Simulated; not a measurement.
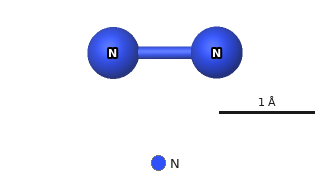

**Figure 1.** The starting structure (ball-and-stick view, seen on its broad side).

Run report: N2, geometry relaxation

System: N2.
Method: CCSD(T)/cc-pVDZ, RHF.

The geometry comes from this level: PBE0-D4/def2-TZVP.

The input:
```yaml
crystal:
  periodic: [false, false, false]
  atoms:
    - {symbol: N, position_ang: [0.465500, -0.150300, 0.239800]}
    - {symbol: "N", position_ang: [-0.465500, 0.150300, -0.239800]}
basis:
  gaussian:
    orbitals: cc-pVDZ
correlation:
  method: ccsd_t
relax:
  f_tol: 0.002
scf:
  omitted_lower_state_checks: [cluster_reference, increment]
accuracy: high
```

Launched with:
```bash
dft run molecule.yaml --threads 1 --pin off --max-ram 3480MiB --events-out events.jsonl --progress --plain --runs-dir runs
```

Output:
```
The last accepted step is kept in runs//last_step.txt (removed where the run ends without a failure and the disk answers)
Functional definition: HF
  name "HF"
  exchange = exact_x
  correlation = 0
these checks for a lower state are left out or cut short: cluster_reference, increment
550 factors; integrals over basis functions are off by at most 1.6e-9 eV
mean field evaluation 1: about -2964.5574 eV, gradient 9.8e0 eV
mean field evaluation 2: about -2964.5582 eV, gradient 9.8e0 eV
mean field evaluation 4: about -2964.8172 eV, gradient 3.3e-1 eV
mean field evaluation 8: about -2964.8175 eV, gradient 2.3e-8 eV
mean field -2964.81747826 eV, -108.9550327006 hartree, gradient 1.2e-8 eV, S^2 0.000000; 0 other end points of the search recorded, 0 dependent functions left out
2 core orbitals not correlated: weight in the atoms' cores, before any rotation towards them, 1.000 or more for the frozen orbitals, at most 0.000 for the correlated occupied ones
reference -2964.81747826 eV, -108.9550327006 hartree; 5, 5 occupied and 21, 21 virtual orbitals, 550 factors
second order -8.26848083 eV of doubles, -0.00000000 eV of singles
cycle   1  -8.01003157 eV  change    2.6e-1 eV  update   7.3e-2
cycle   2  -8.29956058 eV  change   -2.9e-1 eV  update   2.1e-2
cycle   3  -8.35750374 eV  change   -5.8e-2 eV  update   9.1e-3
cycle   4  -8.36494981 eV  change   -7.4e-3 eV  update   2.4e-3
cycle   5  -8.36575903 eV  change   -8.1e-4 eV  update   4.3e-4
cycle   6  -8.36580938 eV  change   -5.0e-5 eV  update   8.1e-5
cycle   7  -8.36584284 eV  change   -3.3e-5 eV  update   1.5e-5
cycle   8  -8.36583060 eV  change    1.2e-5 eV  update   2.8e-6
cycle   9  -8.36583074 eV  change   -1.4e-7 eV  update   5.6e-7
cycle  10  -8.36583114 eV  change   -4.1e-7 eV  update   1.4e-7
cycle  11  -8.36583149 eV  change   -3.4e-7 eV  update   4.7e-8
cycle  12  -8.36583148 eV  change    5.6e-9 eV  update   2.2e-8
cycle  13  -8.36583064 eV  change    8.4e-7 eV  update   8.7e-8
cycle  14  -8.36583078 eV  change   -1.4e-7 eV  update   2.6e-8
cycle  15  -8.36583069 eV  change    9.7e-8 eV  update   9.5e-9
cycle  16  -8.36583069 eV  change   3.8e-10 eV  update   1.7e-9
cycle  17  -8.36583069 eV  change  -5.2e-11 eV  update  6.8e-10
perturbative correction -0.31589563 eV, -0.0116089502 hartree
the calculation of the forces begins
relax step   1: F+E_penalty+E_count = -2973.49920457 eV  Δ(F+E_penalty+E_count) = +0.000e0 eV  max|allowed force component| = 3.943e0 eV/Å  Δτ_max = 0.0000 Å  (47 SCF iters, accepted)
these checks for a lower state are left out or cut short: starts, cluster_reference, orbital_swaps, neighbouring_geometries, increment
550 factors; integrals over basis functions are off by at most 1.6e-9 eV
mean field evaluation 16: about -2964.6383 eV, gradient 1.7e-2 eV
mean field -2964.63923507 eV, -108.9484823843 hartree, gradient 1.3e-8 eV, S^2 0.000000; 0 other end points of the search recorded, 0 dependent functions left out
2 core orbitals not correlated: weight in the atoms' cores, before any rotation towards them, 1.000 or more for the frozen orbitals, at most 0.000 for the correlated occupied ones
reference -2964.63923507 eV, -108.9484823843 hartree; 5, 5 occupied and 21, 21 virtual orbitals, 550 factors
second order -8.55501422 eV of doubles, -0.00000000 eV of singles
cycle   1  -8.16955717 eV  change    3.9e-1 eV  update   8.1e-2
cycle   2  -8.49883868 eV  change   -3.3e-1 eV  update   2.4e-2
cycle   3  -8.56643466 eV  change   -6.8e-2 eV  update   1.0e-2
cycle   4  -8.57683430 eV  change   -1.0e-2 eV  update   2.9e-3
cycle   5  -8.57758493 eV  change   -7.5e-4 eV  update   5.0e-4
cycle   6  -8.57768513 eV  change   -1.0e-4 eV  update   1.0e-4
cycle   7  -8.57773844 eV  change   -5.3e-5 eV  update   1.9e-5
cycle   8  -8.57771776 eV  change    2.1e-5 eV  update   3.4e-6
cycle   9  -8.57771962 eV  change   -1.9e-6 eV  update   6.7e-7
cycle  10  -8.57772037 eV  change   -7.5e-7 eV  update   1.6e-7
cycle  11  -8.57772019 eV  change    1.8e-7 eV  update   5.4e-8
cycle  12  -8.57772030 eV  change   -1.0e-7 eV  update   2.3e-8
cycle  13  -8.57771943 eV  change    8.7e-7 eV  update   1.0e-7
cycle  14  -8.57771957 eV  change   -1.4e-7 eV  update   3.2e-8
cycle  15  -8.57771947 eV  change    9.5e-8 eV  update   9.7e-9
cycle  16  -8.57771947 eV  change    4.3e-9 eV  update   2.3e-9
cycle  17  -8.57771947 eV  change  -6.3e-10 eV  update  6.3e-10
cycle  18  -8.57771947 eV  change  -8.1e-10 eV  update  2.2e-10
perturbative correction -0.34581352 eV, -0.0127084126 hartree
the calculation of the forces begins
relax step   2: F+E_penalty+E_count = -2973.56276807 eV  Δ(F+E_penalty+E_count) = -6.356e-2 eV  max|allowed force component| = 5.999e-1 eV/Å  Δτ_max = 0.0172 Å  (37 SCF iters, accepted)
these checks for a lower state are left out or cut short: starts, cluster_reference, orbital_swaps, neighbouring_geometries, increment
550 factors; integrals over basis functions are off by at most 1.6e-9 eV
mean field evaluation 32: about -2964.6746 eV, gradient 1.8e-8 eV
mean field -2964.67461751 eV, -108.9497826647 hartree, gradient 1.8e-8 eV, S^2 0.000000; 0 other end points of the search recorded, 0 dependent functions left out
2 core orbitals not correlated: weight in the atoms' cores, before any rotation towards them, 1.000 or more for the frozen orbitals, at most 0.000 for the correlated occupied ones
reference -2964.67461751 eV, -108.9497826647 hartree; 5, 5 occupied and 21, 21 virtual orbitals, 550 factors
second order -8.51473734 eV of doubles, -0.00000000 eV of singles
cycle   1  -8.14791887 eV  change    3.7e-1 eV  update   8.0e-2
cycle   2  -8.47130313 eV  change   -3.2e-1 eV  update   2.4e-2
cycle   3  -8.53753985 eV  change   -6.6e-2 eV  update   1.0e-2
cycle   4  -8.54748144 eV  change   -9.9e-3 eV  update   2.8e-3
cycle   5  -8.54824580 eV  change   -7.6e-4 eV  update   4.9e-4
cycle   6  -8.54833837 eV  change   -9.3e-5 eV  update   9.8e-5
cycle   7  -8.54838818 eV  change   -5.0e-5 eV  update   1.9e-5
cycle   8  -8.54836883 eV  change    1.9e-5 eV  update   3.3e-6
cycle   9  -8.54837051 eV  change   -1.7e-6 eV  update   6.5e-7
cycle  10  -8.54837113 eV  change   -6.2e-7 eV  update   1.6e-7
cycle  11  -8.54837080 eV  change    3.3e-7 eV  update   5.7e-8
cycle  12  -8.54837096 eV  change   -1.6e-7 eV  update   2.4e-8
cycle  13  -8.54837023 eV  change    7.3e-7 eV  update   1.0e-7
cycle  14  -8.54837032 eV  change   -9.2e-8 eV  update   3.3e-8
cycle  15  -8.54837027 eV  change    5.0e-8 eV  update   8.9e-9
cycle  16  -8.54837026 eV  change    4.1e-9 eV  update   2.2e-9
cycle  17  -8.54837026 eV  change  -5.2e-10 eV  update  5.8e-10
cycle  18  -8.54837027 eV  change   -1.1e-9 eV  update  2.0e-10
cycle  19  -8.54837027 eV  change  -2.2e-10 eV  update  5.0e-11
perturbative correction -0.34156566 eV, -0.0125523066 hartree
the calculation of the forces begins
relax step   3: F+E_penalty+E_count = -2973.56455344 eV  Δ(F+E_penalty+E_count) = -1.785e-3 eV  max|allowed force component| = 4.230e-2 eV/Å  Δτ_max = 0.0024 Å  (37 SCF iters, accepted)
these checks for a lower state are left out or cut short: starts, cluster_reference, orbital_swaps, neighbouring_geometries, increment
550 factors; integrals over basis functions are off by at most 1.6e-9 eV
mean field -2964.67855501 eV, -108.9499273654 hartree, gradient 1.3e-8 eV, S^2 0.000000; 0 other end points of the search recorded, 0 dependent functions left out
2 core orbitals not correlated: weight in the atoms' cores, before any rotation towards them, 1.000 or more for the frozen orbitals, at most 0.000 for the correlated occupied ones
reference -2964.67855501 eV, -108.9499273654 hartree; 5, 5 occupied and 21, 21 virtual orbitals, 550 factors
second order -8.51003391 eV of doubles, -0.00000000 eV of singles
cycle   1  -8.14537566 eV  change    3.6e-1 eV  update   8.0e-2
cycle   2  -8.46807771 eV  change   -3.2e-1 eV  update   2.4e-2
cycle   3  -8.53415539 eV  change   -6.6e-2 eV  update   1.0e-2
cycle   4  -8.54404551 eV  change   -9.9e-3 eV  update   2.8e-3
cycle   5  -8.54481148 eV  change   -7.7e-4 eV  update   4.9e-4
cycle   6  -8.54490126 eV  change   -9.0e-5 eV  update   9.7e-5
cycle   7  -8.54495100 eV  change   -5.0e-5 eV  update   1.9e-5
cycle   8  -8.54493216 eV  change    1.9e-5 eV  update   3.3e-6
cycle   9  -8.54493355 eV  change   -1.4e-6 eV  update   6.4e-7
cycle  10  -8.54493441 eV  change   -8.6e-7 eV  update   1.6e-7
cycle  11  -8.54493419 eV  change    2.2e-7 eV  update   4.8e-8
cycle  12  -8.54493427 eV  change   -7.9e-8 eV  update   2.3e-8
cycle  13  -8.54493374 eV  change    5.3e-7 eV  update   7.2e-8
cycle  14  -8.54493384 eV  change   -9.7e-8 eV  update   2.3e-8
cycle  15  -8.54493380 eV  change    3.8e-8 eV  update   5.8e-9
cycle  16  -8.54493380 eV  change    6.4e-9 eV  update   1.3e-9
cycle  17  -8.54493380 eV  change  -4.1e-10 eV  update  4.2e-10
perturbative correction -0.34107045 eV, -0.0125341080 hartree
the calculation of the forces begins
relax step   4: F+E_penalty+E_count = -2973.56455926 eV  Δ(F+E_penalty+E_count) = -5.827e-6 eV  max|allowed force component| = 2.439e-2 eV/Å  Δτ_max = 0.0003 Å  (31 SCF iters, accepted)
these checks for a lower state are left out or cut short: starts, cluster_reference, orbital_swaps, neighbouring_geometries, increment
550 factors; integrals over basis functions are off by at most 1.6e-9 eV
mean field -2964.67712135 eV, -108.9498746795 hartree, gradient 2.6e-8 eV, S^2 0.000000; 0 other end points of the search recorded, 0 dependent functions left out
2 core orbitals not correlated: weight in the atoms' cores, before any rotation towards them, 1.000 or more for the frozen orbitals, at most 0.000 for the correlated occupied ones
reference -2964.67712135 eV, -108.9498746795 hartree; 5, 5 occupied and 21, 21 virtual orbitals, 550 factors
second order -8.51175219 eV of doubles, -0.00000000 eV of singles
cycle   1  -8.14630564 eV  change    3.7e-1 eV  update   8.0e-2
cycle   2  -8.46925640 eV  change   -3.2e-1 eV  update   2.4e-2
cycle   3  -8.53539250 eV  change   -6.6e-2 eV  update   1.0e-2
cycle   4  -8.54529953 eV  change   -9.9e-3 eV  update   2.8e-3
cycle   5  -8.54606649 eV  change   -7.7e-4 eV  update   4.9e-4
cycle   6  -8.54615786 eV  change   -9.1e-5 eV  update   9.7e-5
cycle   7  -8.54620688 eV  change   -4.9e-5 eV  update   1.9e-5
cycle   8  -8.54618803 eV  change    1.9e-5 eV  update   3.3e-6
cycle   9  -8.54618957 eV  change   -1.5e-6 eV  update   6.5e-7
cycle  10  -8.54619016 eV  change   -5.8e-7 eV  update   1.7e-7
cycle  11  -8.54619006 eV  change    9.6e-8 eV  update   4.8e-8
cycle  12  -8.54619017 eV  change   -1.1e-7 eV  update   2.9e-8
cycle  13  -8.54619011 eV  change    6.1e-8 eV  update   1.7e-8
cycle  14  -8.54618944 eV  change    6.7e-7 eV  update   1.1e-7
cycle  15  -8.54618957 eV  change   -1.3e-7 eV  update   3.6e-8
cycle  16  -8.54618947 eV  change    9.5e-8 eV  update   1.4e-8
cycle  17  -8.54618946 eV  change    1.4e-8 eV  update   3.5e-9
cycle  18  -8.54618945 eV  change    4.0e-9 eV  update   1.4e-9
cycle  19  -8.54618945 eV  change    1.7e-9 eV  update  8.5e-10
cycle  20  -8.54618945 eV  change    1.2e-9 eV  update  5.1e-10
cycle  21  -8.54618945 eV  change   8.2e-10 eV  update  2.2e-10
perturbative correction -0.34125135 eV, -0.0125407556 hartree
the calculation of the forces begins
relax step   5: F+E_penalty+E_count = -2973.56456215 eV  Δ(F+E_penalty+E_count) = -2.889e-6 eV  max|allowed force component| = 1.649e-5 eV/Å  Δτ_max = 0.0001 Å  (30 SCF iters, accepted)
these checks for a lower state are left out or cut short: cluster_reference, increment
550 factors; integrals over basis functions are off by at most 1.6e-9 eV
mean field evaluation 64: about -2964.6771 eV, gradient 2.3e-8 eV
mean field -2964.67712135 eV, -108.9498746795 hartree, gradient 2.6e-8 eV, S^2 0.000000; 1 other end points of the search recorded, 0 dependent functions left out
2 core orbitals not correlated: weight in the atoms' cores, before any rotation towards them, 1.000 or more for the frozen orbitals, at most 0.000 for the correlated occupied ones
reference -2964.67712135 eV, -108.9498746795 hartree; 5, 5 occupied and 21, 21 virtual orbitals, 550 factors
second order -8.51175219 eV of doubles, -0.00000000 eV of singles
cycle   1  -8.14630564 eV  change    3.7e-1 eV  update   8.0e-2
cycle   2  -8.46925640 eV  change   -3.2e-1 eV  update   2.4e-2
cycle   3  -8.53539250 eV  change   -6.6e-2 eV  update   1.0e-2
cycle   4  -8.54529953 eV  change   -9.9e-3 eV  update   2.8e-3
cycle   5  -8.54606649 eV  change   -7.7e-4 eV  update   4.9e-4
cycle   6  -8.54615786 eV  change   -9.1e-5 eV  update   9.7e-5
cycle   7  -8.54620688 eV  change   -4.9e-5 eV  update   1.9e-5
cycle   8  -8.54618803 eV  change    1.9e-5 eV  update   3.3e-6
cycle   9  -8.54618957 eV  change   -1.5e-6 eV  update   6.5e-7
cycle  10  -8.54619016 eV  change   -5.8e-7 eV  update   1.7e-7
cycle  11  -8.54619006 eV  change    9.6e-8 eV  update   4.8e-8
cycle  12  -8.54619017 eV  change   -1.1e-7 eV  update   2.9e-8
cycle  13  -8.54619011 eV  change    6.1e-8 eV  update   1.7e-8
cycle  14  -8.54618944 eV  change    6.7e-7 eV  update   1.1e-7
cycle  15  -8.54618957 eV  change   -1.3e-7 eV  update   3.6e-8
cycle  16  -8.54618947 eV  change    9.5e-8 eV  update   1.4e-8
cycle  17  -8.54618946 eV  change    1.4e-8 eV  update   3.5e-9
cycle  18  -8.54618945 eV  change    4.0e-9 eV  update   1.4e-9
cycle  19  -8.54618945 eV  change    1.7e-9 eV  update  8.5e-10
cycle  20  -8.54618945 eV  change    1.2e-9 eV  update  5.1e-10
cycle  21  -8.54618945 eV  change   8.2e-10 eV  update  2.2e-10
```

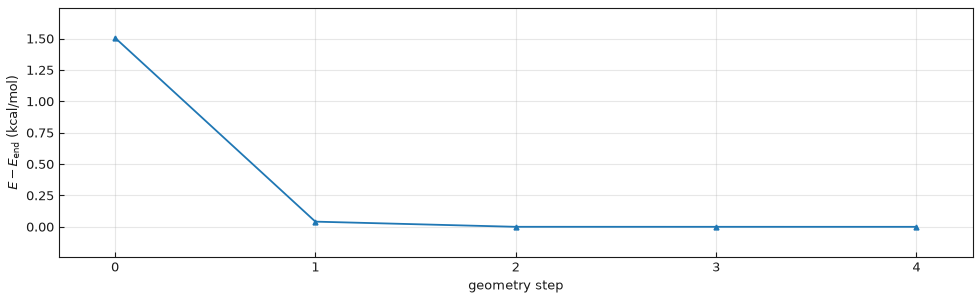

**Figure 2.** Progress of the relaxation, step by step (the first geometry is step 0 here and step 1 in the log). After 4 geometry steps the energy has fallen by 1.51 kcal/mol. The largest force component goes from 3.9 to under 0.0001 eV/Å. The largest moves after the best rigid fit, 0.015 Å, are those of N1 and N2. Among the contacts that change: N1–N2 1.090 → 1.119 Å. (Atoms are counted from 1 in the order of the input.)

```
perturbative correction -0.34125135 eV, -0.0125407556 hartree
the calculation of the forces begins
Total energy: -2973.56456215 eV, -109.2764821046 hartree
Atom 0 at     0.478047    -0.154351     0.246264 Å, force    -0.000016     0.000005    -0.000008 eV/Å
Atom 1 at    -0.478047     0.154351    -0.246264 Å, force     0.000016    -0.000005     0.000008 eV/Å
Dipole moment:    -0.000000     0.000000    -0.000000 e Å
Checks for a lower state left out: cluster_reference, increment
```

Trajectory as extended XYZ (Å, eV, eV/Å), 5 frames, from step=1 to step=5:
```
2
Properties=species:S:1:pos:R:3:forces:R:3 step=1 energy=-2973.49921
N     0.4655   -0.1503    0.2398    3.9433  -1.2732   2.0314
N    -0.4655    0.1503   -0.2398   -3.9433   1.2732  -2.0314
2
Properties=species:S:1:pos:R:3:forces:R:3 step=2 energy=-2973.56277
N     0.4802   -0.1551    0.2474   -0.5999   0.1937  -0.3090
N    -0.4802    0.1551   -0.2474    0.5999  -0.1937   0.3090
2
Properties=species:S:1:pos:R:3:forces:R:3 step=3 energy=-2973.56455
N     0.4782   -0.1544    0.2463   -0.0423   0.0137  -0.0218
N    -0.4782    0.1544   -0.2463    0.0423  -0.0137   0.0218
2
Properties=species:S:1:pos:R:3:forces:R:3 step=4 energy=-2973.56456
N     0.4780   -0.1543    0.2462    0.0244  -0.0079   0.0126
N    -0.4780    0.1543   -0.2462   -0.0244   0.0079  -0.0126
2
Properties=species:S:1:pos:R:3:forces:R:3 step=5 energy=-2973.56456
N     0.4780   -0.1544    0.2463    0.0000   0.0000   0.0000
N    -0.4780    0.1544   -0.2463    0.0000   0.0000   0.0000
```

Summary:

```json
{"quantity": "outcome", "value": "converged"}
{"quantity": "total energy", "value": "−109.276482 hartree"}
{"quantity": "SCF energy", "value": "−108.949875 hartree"}
{"quantity": "MP2 energy", "value": "−109.262676 hartree"}
{"quantity": "CCSD energy", "value": "−109.263941 hartree"}
{"quantity": "correlation energy", "value": "−0.326607 hartree"}
{"quantity": "(T) correction", "value": "−0.012541 hartree"}
{"quantity": "basis functions", "value": "28"}
{"quantity": "largest force", "value": "0.000 eV/Å"}
{"quantity": "T1 diagnostic", "value": "0.012"}
{"quantity": "SCF solution under orbital rotations", "value": "stable"}
{"quantity": "hardware", "value": "1 thread of Arm Neoverse V1, 24 GiB of memory available, shared host"}
{"quantity": "wall time", "value": "4.2 s"}
{"quantity": "peak memory", "value": "0.099 GiB"}
```
